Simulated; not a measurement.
# Relaxing diamond-structure Si, size series (216 atoms)

Wanted: the relaxed structure of diamond-structure Si, size series (216 atoms) and its electronic structure.

Program: an electronic-structure code. Level of theory: Kohn-Sham DFT, LDA, PAW (set soft_2), plane waves. Results are calculated unless marked as measured.

## 1. The structure

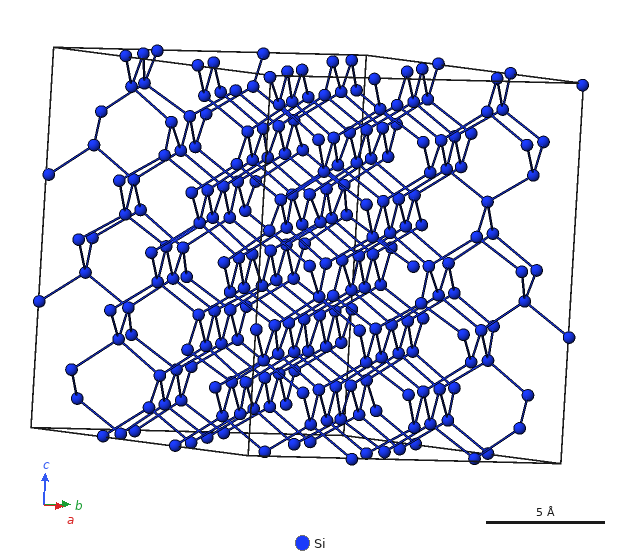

The cell as given, slightly off an axis (silicon blue). Bonds to atoms that aren't drawn are left out. Some periodic images of atoms are drawn too.

The cell holds 216 atoms: 216 Si. Cell: a = 16.293 Å, b = 16.293 Å, c = 16.293 Å, α = 90.0°, β = 90.0°, γ = 90.0°. It derives from Si (diamond-structure), repeated 3×3×3. Diamond-structure Si (a = 5.431 Å), 3 x 3 x 3 conventional cells; every coordinate displaced by a Gaussian of 0.05 Å.

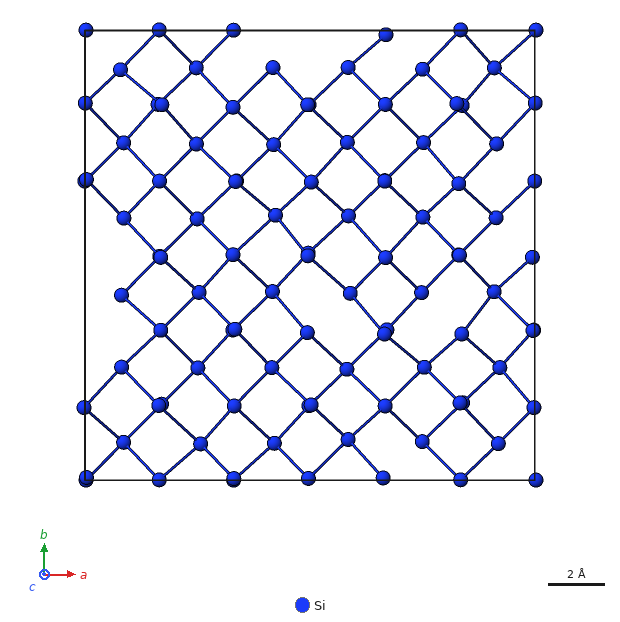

A slice 6 Å thick through the middle of the cell. Bonds to atoms that aren't drawn are left out.

What the set-up can't give: Sampling is at Γ alone, for a cell whose shortest periodic width is 16 Å.

## 2. Single point at the start

The forces at the start show how far the geometry lies from a minimum of this functional.

input.yaml reads:

```yaml
crystal:
  lattice:
    - [16.293, 0.0, 0.0]
    - [0.0, 16.293, 0.0]
    - [0.0, 0.0, 16.293]
  atoms:
    - { symbol: Si, position: [0.99688, 0.99996, 0.99518] }
    - { symbol: Si, position: [0.08464, 0.08286, 0.08427] }
    - { symbol: Si, position: [0.99548, 0.16641, 0.16838] }
    - { symbol: Si, position: [0.08347, 0.24506, 0.2552] }
    - { symbol: Si, position: [0.16513, 0.00304, 0.16458] }
    - { symbol: Si, position: [0.25396, 0.08542, 0.25305] }
    - { symbol: Si, position: [0.1707, 0.16849, 0.9994] }
    - { symbol: Si, position: [0.25166, 0.24698, 0.08458] }
    - { symbol: Si, position: [0.00234, 0.00071, 0.33182] }
    - { symbol: Si, position: [0.08579, 0.08464, 0.41574] }
    - { symbol: Si, position: [0.99786, 0.16175, 0.50211] }
    - { symbol: Si, position: [0.0814, 0.25172, 0.58351] }
    - { symbol: Si, position: [0.16507, 0.00126, 0.50641] }
    - { symbol: Si, position: [0.25701, 0.08114, 0.58129] }
    - { symbol: Si, position: [0.17021, 0.16938, 0.3313] }
    - { symbol: Si, position: [0.25084, 0.25003, 0.41567] }
    - { symbol: Si, position: [0.00335, 0.00648, 0.66579] }
    - { symbol: Si, position: [0.08751, 0.08636, 0.75095] }
    - { symbol: Si, position: [0.00042, 0.16432, 0.83442] }
    - { symbol: Si, position: [0.07558, 0.24414, 0.91618] }
    - { symbol: Si, position: [0.16479, 0.99458, 0.83101] }
    - { symbol: Si, position: [0.24872, 0.08237, 0.91688] }
    - { symbol: Si, position: [0.16399, 0.16648, 0.6674] }
    - { symbol: Si, position: [0.24839, 0.25238, 0.75192] }
    - { symbol: Si, position: [0.00048, 0.33156, 0.99778] }
    - { symbol: Si, position: [0.08077, 0.41818, 0.08626] }
    - { symbol: Si, position: [0.99973, 0.50081, 0.17042] }
    - { symbol: Si, position: [0.08463, 0.58444, 0.24964] }
    - { symbol: Si, position: [0.16707, 0.33682, 0.17183] }
    - { symbol: Si, position: [0.25253, 0.41572, 0.24801] }
    - { symbol: Si, position: [0.16659, 0.49994, 0.00843] }
    - { symbol: Si, position: [0.25225, 0.5822, 0.08553] }
    [... 178 atom lines left out ...]
    - { symbol: Si, position: [0.66155, 0.83567, 0.83207] }
    - { symbol: Si, position: [0.75364, 0.91908, 0.91142] }
    - { symbol: Si, position: [0.83384, 0.67239, 0.83083] }
    - { symbol: Si, position: [0.92178, 0.75242, 0.91427] }
    - { symbol: Si, position: [0.82643, 0.83744, 0.67202] }
    - { symbol: Si, position: [0.91397, 0.91763, 0.75013] }
kpoints:
  mp_grid: { grid: [1, 1, 1] }
hamiltonian:
  xc: lda
scf:
  occupations: { method: fixed }
output:
  forces: true
  stress: true
  populations: intrinsic
  dos:
    method: { smearing: { sigma: 0.1 } }
    de: 0.1
    projected: { site_lists: { Si: [Si] } }
  eigenvalues: true
```

Run with:

```console
$ dft run input.yaml --threads 8 --pin off --max-ram 15872MiB --backend cpu --events-out ev --progress --plain --runs-dir out
```

Numbers of over 12 decimals in the logs are rounded to 6 here.

The program printed:

```text
Engine: dft, x86_64-unknown-linux-gnu
Pseudopotentials: kind: paw
Pseudopotential: Si, paw, valence charge 4, recommended cutoff 420 eV (normal), Si.paw
[... 3 lines on functional and potentials left out ...]
Crystal: 216 atoms, lattice volume = 4325.170 Å³
Basis set: ecut = 420 eV, 84727 PW (Γ)
Bands: 648, of which v1, the nominal top of the filled ones, is band 432 counted from 1 (431 counted from 0)
Symmetry: 1 space group operations
Space group: P1 (ITA 1), of the structure as read, at distance tolerance 1.6e-4 Å
k-points: 1
[... 4 lines on functional and potentials left out ...]
Initial density: superposition of atomic densities (neutral atoms: chi_scale 0, normalization atom), corrected by the library's trained network
Initial wavefunctions: pseudopotential atomic-orbital guess
Functional: x = slater, c = lda
SCF iter   1: F=—  HF=-131453.938519 eV  |F-HF|=—  |Δ(HF+E_count)|=         —  Δρ=3.95e-3  dr2=4.50e-1  ethr=1.77e-3  ⟨swp⟩=5.0  Hψ=2395  notcnv=0  defer=204
preconditioner: auto → Resta (q_TF=auto, 2.086 Å⁻¹)  ε∞=5.5  [insulator: Δε(μ)=0.373 eV  Ē_g=7.833 eV  n_scr=690 (ndim 8)  ℏωp=16.6 eV  f_vac=0.000  ε∞_Penn≈5.5]
SCF iter   2: F=—  HF=-131453.857101 eV  |F-HF|=—  |Δ(HF+E_count)|=   8.14e-2  Δρ=2.19e-3  dr2=1.38e-1  ethr=5.20e-5  ⟨swp⟩=1.0  Hψ=746  notcnv=0  defer=204
SCF iter   3: F=—  HF=-131453.818799 eV  |F-HF|=—  |Δ(HF+E_count)|=   3.83e-2  Δρ=1.56e-4  dr2=1.75e-3  ethr=1.60e-5  ⟨swp⟩=3.0  Hψ=878  notcnv=0  defer=214
SCF iter   4: F=—  HF=-131453.818589 eV  |F-HF|=—  |Δ(HF+E_count)|=   2.10e-4  Δρ=5.12e-5  dr2=2.14e-4  ethr=2.03e-7  ⟨swp⟩=2.0  Hψ=625  notcnv=0  defer=204
SCF iter   5: F=—  HF=-131453.818662 eV  |F-HF|=—  |Δ(HF+E_count)|=   7.26e-5  Δρ=1.40e-5  dr2=4.72e-5  ethr=2.47e-8  ⟨swp⟩=2.0  Hψ=667  notcnv=0  defer=204
SCF iter   6: F=—  HF=-131453.818977 eV  |F-HF|=—  |Δ(HF+E_count)|=   3.16e-4  Δρ=5.88e-6  dr2=2.82e-6  ethr=5.46e-9  ⟨swp⟩=2.0  Hψ=607  notcnv=0  defer=204
SCF iter   7: F=—  HF=-131453.818977 eV  |F-HF|=—  |Δ(HF+E_count)|=   9.27e-8  Δρ=1.75e-6  dr2=3.22e-7  ethr=3.27e-10  ⟨swp⟩=2.0  Hψ=684  notcnv=0  defer=204
SCF iter   8: F=-131453.818977 eV  HF=-131453.818977 eV  |F-HF|=1.62e-8  |Δ(HF+E_count)|=   2.47e-8  Δρ=5.15e-7  dr2=3.00e-8  ethr=1.16e-11  ⟨swp⟩=16.0  Hψ=4300  notcnv=0
SCF 1 converged in 8 iterations: F = -131453.818977 eV  dr2 = 3.00e-8
  greatest PAW one-centre occupation: 0.646 electrons in one spin orbital (limit 2), on the Si atom at site 98 (counted from 0), in its partial waves of l = 0
SCF converged after 8 iterations
Free energy (F): -131453.818977 eV
Harris-Foulkes:  -131453.818977 eV  (|F-HF|=1.62e-8)
Internal energy: -131453.818977 eV  (E = F + TS)
E sigma→0 (E₀):  -131453.818977 eV
Fermi energy:    6.191659 eV
--- Per-component energies (eV) ---
  E_band       = 848.088545
  E_kinetic    = 8763.875037
  E_local      = -6222.368408  (includes V_loc(G=0)·N_el)
  E_nonlocal   = 5844.601572
  E_hartree    = 1636.671876
  E_xc         = -11841.660722
  E_vxc        = -10184.836438  (∫ρ·V_xc dr)
  E_paw        = -105011.941093  (= ΣΔE_a)
  E_vpaw       = -626.532495  (= ΣTr[D̂ρ^β])
  E_aug_tail   = 0.001217  (compensation charges beyond the density's cutoff)
  E_ewald      = -24641.213893
  E_core_change = 18.215436  (= ΣΔE_core)
  E_smearing   = -0.000000  (= −TS)
  E_closure    = 0.000000  (closes the sum)
  Σ components = -131453.818977   (vs F -131453.818977, Δ=0.00e0)
--- Forces (eV/Å), atoms counted from 1 ---
  atom   1  Si     1.07776865     0.10588073     0.63681709
  atom   2  Si    -0.75129935     0.54214514    -0.79638869
  atom   3  Si     1.93735057     0.38807954    -0.85175511
  atom   4  Si    -0.66821798     1.24974564    -0.92967765
  atom   5  Si     1.11928613    -0.69964219     0.67189583
  atom   6  Si    -0.73822579     0.05047104    -1.23365151
  atom   7  Si    -1.12228225    -0.41529189     0.03714956
  atom   8  Si    -0.68050373     1.03801541     0.26056507
  atom   9  Si    -0.78704971     0.09316137     0.30599116
  atom  10  Si     0.09199102    -0.12570561     0.27862617
  atom  11  Si     0.80849089     0.65939110    -0.31438236
  atom  12  Si     0.14530277    -0.14964152    -0.41613126
  atom  13  Si     0.16829564    -0.51609233    -0.96669247
  atom  14  Si    -1.74243275    -0.00336487     1.20313276
[...]
atom 215  Si     1.45405887    -0.67904004    -0.84848358
  atom 216  Si     0.98289170     0.33789538    -0.58789236
  max |Σ_I F_I| component: 9.71e-5 eV/Å
--- Stress (GPa, compression-positive) ---
       -0.832563       0.131271      -0.446905
        0.131271      -0.784998      -0.535502
       -0.446905      -0.535502      -0.799242
  P = ⅓ Tr σ = -0.8056 GPa (-8.056 kbar)
--- Band table (eV) ---
  k-point 0: bands = ["-5.9475", "-5.5254", "-5.5119", "-5.4754", [... 632 levels ...], "10.0258", "10.0343", "10.0427", "10.0516", "10.0558", "10.0615", "10.0746", "10.0769", "10.0800", "10.0879", "10.0909", "10.1041"]
--- intrinsic populations: 216 sites ---
  site symbol       q [e]
     0     Si      4.0071
     1     Si      4.0145
     2     Si      3.9972
[...]
215     Si      4.0005
  spilling = 0.000000 (of n_electrons = 864.000000)
```

Elapsed: 24 s, on 8 threads of AMD EPYC 9R45, shared host; peak memory 6.2 GiB.

Reading the cycles: dr2 is the Hartree energy of the density residual (eV), the measure of convergence; HF is the Harris–Foulkes estimate of the energy, which meets the free energy F at convergence.

The run gave:

| Property | Result |
| --- | --- |
| free energy | -131453.8190 eV |
| free energy per atom | -608.5825 eV/atom |
| SCF cycles | 8 |
| pressure | -0.8056 GPa |
| r.m.s. force component | 0.7861 eV/Å |
| longest force | 3.151 eV/Å |
| Fermi energy | 6.192 eV |
| gap (highest filled to lowest empty level) | 0.3539 eV |

The r.m.s. force component of 0.79 eV/Å and the pressure of -0.81 GPa set the starting point.

Length of the force by element:

| element | coordination | atoms | mean length of the force (eV/Å) | spread | least | most |
| --- | --- | --- | --- | --- | --- | --- |
| Si | all | 216 | 1.26 | 0.526 | 0.095 | 3.15 |

## 3. Cell and atoms relaxed

The cell is relaxed with the atoms, since the starting lattice needn't suit this functional.

input.yaml, the sections that differ from step 2:

```yaml
output:
  forces: true
relax:
  f_tol: 0.05
  max_steps: 189
  cell: {}
# crystal, kpoints, hamiltonian, scf: as in step 2
```

The program printed:

```text
[...]
Crystal: 216 atoms, lattice volume = 4325.170 Å³
Basis set: ecut = 420 eV, 84727 PW (Γ)
Bands: 648, of which v1, the nominal top of the filled ones, is band 432 counted from 1 (431 counted from 0)
Symmetry: 1 space group operations
[...]
k-points: 1
[...]
SCF iter   1: F=—  HF=-131453.938222 eV  |F-HF|=—  |Δ(HF+E_count)|=         —  Δρ=3.95e-3  dr2=4.50e-1  ethr=1.77e-3  ⟨swp⟩=5.0  Hψ=2215  notcnv=0  defer=204
[...]
SCF iter   3: F=—  HF=-131453.818843 eV  |F-HF|=—  |Δ(HF+E_count)|=   3.77e-2  Δρ=1.55e-4  dr2=1.57e-3  ethr=1.60e-5  ⟨swp⟩=3.0  Hψ=878  notcnv=0  defer=134
automatic band count: iteration 3 solves 568 bands in place of 648: the levels show a gap, and the empty bands left out lie too high to hold charge; the band table lists the bands solved (type scf.n_extra_bands for more)
SCF iter   4: F=—  HF=-131453.818668 eV  |F-HF|=—  |Δ(HF+E_count)|=   1.75e-4  Δρ=4.87e-5  dr2=2.07e-4  ethr=1.81e-7  ⟨swp⟩=2.0  Hψ=615  notcnv=0  defer=129
[...]
SCF iter   8: F=-131453.818977 eV  HF=-131453.818977 eV  |F-HF|=1.12e-8  |Δ(HF+E_count)|=   1.57e-8  Δρ=4.31e-7  dr2=2.10e-8  ethr=1.16e-11  ⟨swp⟩=4.0  Hψ=1520  notcnv=0
SCF 1 converged in 8 iterations: F = -131453.818977 eV  dr2 = 2.10e-8
[...]
relax step   1: F+E_penalty+E_count = -131453.81897730 eV  Δ(F+E_penalty+E_count) = +0.000e0 eV  max|allowed force component| = 2.352e0 eV/Å  Δτ_max = 0.0000 Å  P = -0.806 GPa  Ω = 4325.170 Å³  (8 SCF iters, dr2 threshold 1.00e-7 eV, accepted)
[...]
relax step   2: F+E_penalty+E_count = -131463.81636148 eV  Δ(F+E_penalty+E_count) = -9.997e0 eV  max|allowed force component| = 6.877e-1 eV/Å  Δτ_max = 0.1696 Å  P = +0.315 GPa  Ω = 4249.530 Å³  energy of the carried Pulay correction = +2.017e-2 eV  (6 SCF iters, dr2 threshold 2.16e-5 eV, accepted)
[...]
relax step   3: F+E_penalty+E_count = -131464.54219319 eV  Δ(F+E_penalty+E_count) = -7.258e-1 eV  max|allowed force component| = 1.423e-2 eV/Å  Δτ_max = 0.0723 Å  P = -0.026 GPa  Ω = 4262.878 Å³  energy of the carried Pulay correction = +1.659e-2 eV  (5 SCF iters, dr2 threshold 2.16e-5 eV, accepted)
relax step   4: F+E_penalty+E_count = -131464.52767602 eV  Δ(F+E_penalty+E_count) = +1.452e-2 eV  max|allowed force component| = 1.431e-2 eV/Å  Δτ_max = 0.0000 Å  P = -0.031 GPa  Ω = 4262.878 Å³  stress off target by 5.38e-2 GPa  SCF on the basis re-selected at this cell (its energy is not comparable with the rows above)  (5 SCF iters)
[...]
relax step   5: F+E_penalty+E_count = -131464.52924515 eV  Δ(F+E_penalty+E_count) = -1.569e-3 eV  max|allowed force component| = 1.192e-3 eV/Å  Δτ_max = 0.0040 Å  P = -0.000 GPa  Ω = 4261.534 Å³  energy of the carried Pulay correction = +3.639e-4 eV  (6 SCF iters, dr2 threshold 7.25e-9 eV, accepted)
[...]
relax step   6: F+E_penalty+E_count = -131464.52299609 eV  Δ(F+E_penalty+E_count) = +6.249e-3 eV  max|allowed force component| = 1.204e-3 eV/Å  Δτ_max = 0.0000 Å  P = -0.001 GPa  Ω = 4261.534 Å³  stress off target by 1.68e-3 GPa  SCF on the basis re-selected at this cell (its energy is not comparable with the rows above)  (3 SCF iters)
[...]
SCF converged after 3 iterations
Free energy (F): -131464.522996 eV
[...]
Internal energy: -131464.522996 eV  (E = F + TS)
E sigma→0 (E₀):  -131464.522996 eV
Fermi energy:    6.216544 eV
[...]
--- Forces (eV/Å), atoms counted from 1 ---
  atom   1  Si    -0.00001424    -0.00025124    -0.00043679
  atom   2  Si    -0.00077166    -0.00008157    -0.00039590
  atom   3  Si    -0.00002391    -0.00003187    -0.00000485
  atom   4  Si     0.00002668    -0.00021444    -0.00068360
  atom   5  Si     0.00024248     0.00035818    -0.00004753
  atom   6  Si    -0.00021154     0.00014413    -0.00024768
  atom   7  Si    -0.00023928     0.00032759    -0.00019348
  atom   8  Si    -0.00013991     0.00010743     0.00004242
  atom   9  Si     0.00000539     0.00009696     0.00025796
  atom  10  Si    -0.00052889     0.00007066    -0.00033563
  atom  11  Si    -0.00040363    -0.00019107     0.00032040
  atom  12  Si     0.00001484     0.00022775    -0.00044900
  atom  13  Si    -0.00023954     0.00009774    -0.00001535
  atom  14  Si    -0.00028930     0.00037936     0.00007534
[...]
atom 215  Si     0.00083976     0.00003789    -0.00017841
  atom 216  Si    -0.00007058    -0.00040827     0.00044586
  max |Σ_I F_I| component: 4.52e-5 eV/Å
--- Stress (GPa, compression-positive) ---
       -0.000985       0.000113      -0.000286
        0.000113      -0.001472      -0.000442
       -0.000286      -0.000442      -0.000761
  P = ⅓ Tr σ = -0.0011 GPa (-0.011 kbar)
--- Relaxed structure (4 steps of the walk, 4 accepted, 2 SCFs on fresh bases) ---
  F+E_penalty+E_count = -131464.52299609 eV   max|allowed force component| = 1.204e-3 eV/Å   (the final SCF, on the basis selected at the relaxed cell)
  cell:  # Å, volume = 4261.5340 Å³
    - [16.212684, -1.4540597066229634e-5, 2.733511405476419e-5]
    - [-1.4540597066229634e-5, 16.212766, 3.982450886868736e-5]
    - [2.733511405476419e-5, 3.982450886868736e-5, 16.212647]
  atoms:
    - { symbol: Si, position: [0.999962, 0.999996, 1.000009] }
    - { symbol: Si, position: [0.083309, 0.083320, 0.083340] }
    - { symbol: Si, position: [0.999980, 0.166668, 0.166664] }
    - { symbol: Si, position: [0.083304, 0.249993, 0.250015] }
[...]
- { symbol: Si, position: [0.916624, 0.916667, 0.749987] }
```

The job ended after 58 s (8 threads; peak memory 5.8 GiB).

Relaxation path:

| step | energy less that of the first step (eV) | largest force component (eV/Å) | pressure (GPa) | volume (Å³) |
| --- | --- | --- | --- | --- |
| 1 | 0.0000 | 2.3523 | -0.81 | 4325.17 |
| 2 | -9.9974 | 0.6877 | 0.32 | 4249.53 |
| 3 | -10.7232 | 0.0142 | -0.03 | 4262.88 |
| 4* | -10.7087 | 0.0143 | -0.03 | 4262.88 |
| 5 | -10.7103 | 0.0012 | 0.00 | 4261.53 |
| 6* | -10.7040 | 0.0012 | 0.00 | 4261.53 |

Relaxation steps marked * repeat the geometry before them on a plane-wave basis chosen anew for their cell, so energy and pressure can jump there.

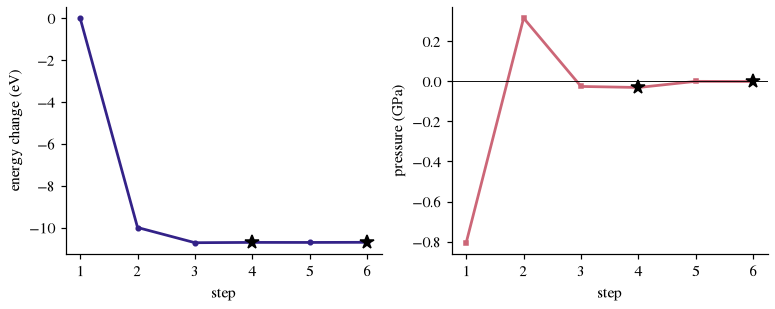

Energy and pressure along the relaxation. Stars mark steps on a basis chosen anew.

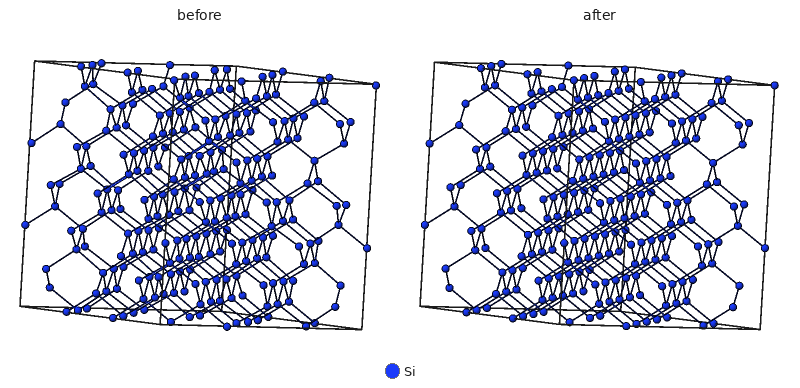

The structure before and after the relaxation, drawn at the same scale. Bonds to atoms that aren't drawn are left out.

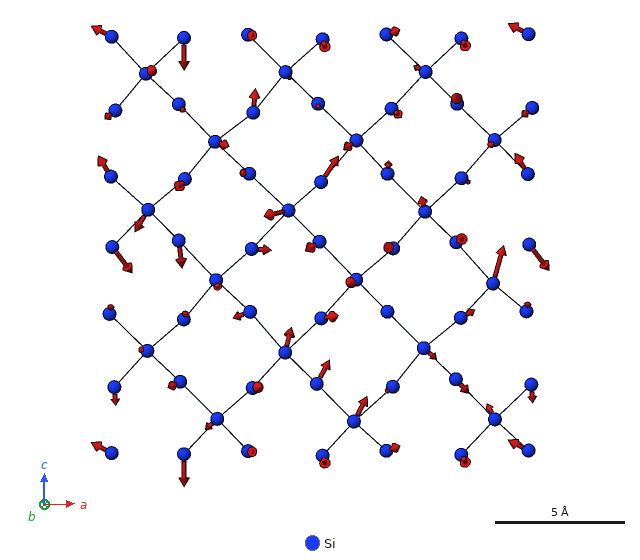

Displacements in the relaxation, exaggerated, measured against the changing cell; the longest in the cell stands for 0.17 Å. Drawn is a slice 4 Å thick, seen along the normal of the ac plane. Bonds to atoms that aren't drawn are left out.

| cell as run | before | after | change |
| --- | --- | --- | --- |
| a (Å) | 16.293 | 16.213 | -0.5 % |
| b (Å) | 16.293 | 16.213 | -0.5 % |
| c (Å) | 16.293 | 16.213 | -0.5 % |
| volume (Å³/atom) | 20.02 | 19.73 | -1.5 % |

The atoms that moved most (Å, as changes of fractional coordinates times the final cell):

| atom | dx | dy | dz | length |
| --- | --- | --- | --- | --- |
| Si184 | 0.046 | -0.005 | 0.167 | 0.173 |
| Si153 | -0.037 | 0.153 | -0.052 | 0.166 |
| Si186 | 0.133 | 0.077 | -0.060 | 0.165 |
| Si35 | 0.090 | 0.067 | -0.118 | 0.163 |
| Si182 | 0.117 | -0.043 | 0.099 | 0.159 |
| Si20 | 0.125 | 0.095 | 0.008 | 0.157 |
| Si215 | 0.111 | -0.067 | -0.087 | 0.156 |
| Si108 | -0.111 | -0.099 | -0.015 | 0.149 |

The relaxation changed the energy by -49.6 meV/atom, and atoms moved by 0.086 Å r.m.s., 0.17 Å at most.

(Part 1 of 2 ends here.)

[Logs are printed without paths, hosts, clocks, repeated set-up lines and the standing remarks that a program may print on its own settings, such as how far it seeks lower states.]

[Hosts, paths, dates, database ids (printed as entryN), source tags and the programs' standing remarks are cut or masked in the printed files.]
